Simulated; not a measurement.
## A small benchmark: atomisation enthalpy at 298 K

6 molecules with nitrogen; the atomisation enthalpy at 298 K in kJ/mol, computed less measured. Shapes, held fixed at every level: PBE0-D4/def2-TZVP. Flexible molecules stand in one conformer, not always the lowest. Thermal terms are harmonic and unscaled (PBE0-D4/def2-TZVP); the spin-orbit lowering of the free atoms is taken from their spectra. Programs: an electronic-structure code. Measured values: Active Thermochemical Tables, CRC Handbook of Chemistry and Physics.

Levels: A = HF/def2-SVP; B = MP2/def2-TZVPP; C = CCSD(T)/def2-SVP.

```csv
molecule,from tabulated heats,A,B,C
C2N2 (SMILES [C-]#[N+][N+]#[C-]),1766,-802,+3,-121
C4H7N (isobutyronitrile),4843,-1308,-48,-217
C4H9N (pyrrolidine),5306,-1425,-75,-246
C4H9N (SMILES NC1CCC1),5261,-1431,-78,-249
C5H9N (valeronitrile),6008,-1581,-58,-255
C4H11N (tert-butylamine),5859,-1537,-99,-265
```

(1) Sum up the errors.

## Answers

(1) 
```tsv
level	kind	mean error	mean absolute error	worst case
HF/def2-SVP	Hartree–Fock	-1347.3	1347.3	C5H9N
MP2/def2-TZVPP	perturbation theory	-59.2	60.2	C4H11N
CCSD(T)/def2-SVP	coupled cluster or CI	-225.5	225.5	C4H11N
```

On this set MP2/def2-TZVPP has the smallest mean absolute error and HF/def2-SVP the largest. HF/def2-SVP is too low in 6 of 6; MP2/def2-TZVPP is too low in 5 of 6; CCSD(T)/def2-SVP is too low in 6 of 6. Heats of the atoms come from ATcT where it has them. The levels differ in basis as well as in method. For HF/def2-SVP and CCSD(T)/def2-SVP the error tends to grow with the atomisation enthalpy. Hartree–Fock lacks correlation and underbinds. Correlated wave functions converge slowly with the basis. The set is small.

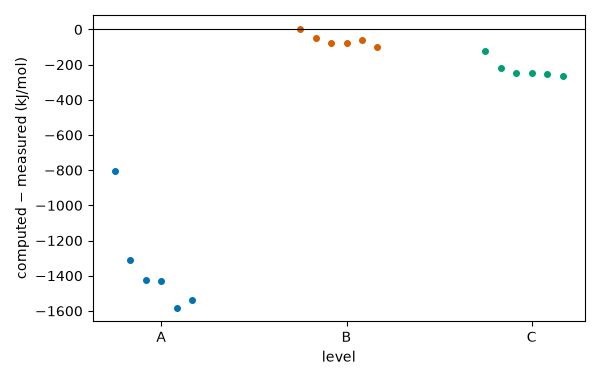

Errors of each level, one point a molecule.

Cost: 18 timed runs behind this (inputs of 4 to 16 atoms) needed 0.4 s to 10 min of wall time each (median 40 s), on 2 to 4 threads of various AMD EPYC, Arm Neoverse and Intel Xeon processors (where recorded), plus one NVIDIA H100 GPU for 3 of the runs. Some hosts and some GPUs were shared, so the times are rough. The program was a development build.
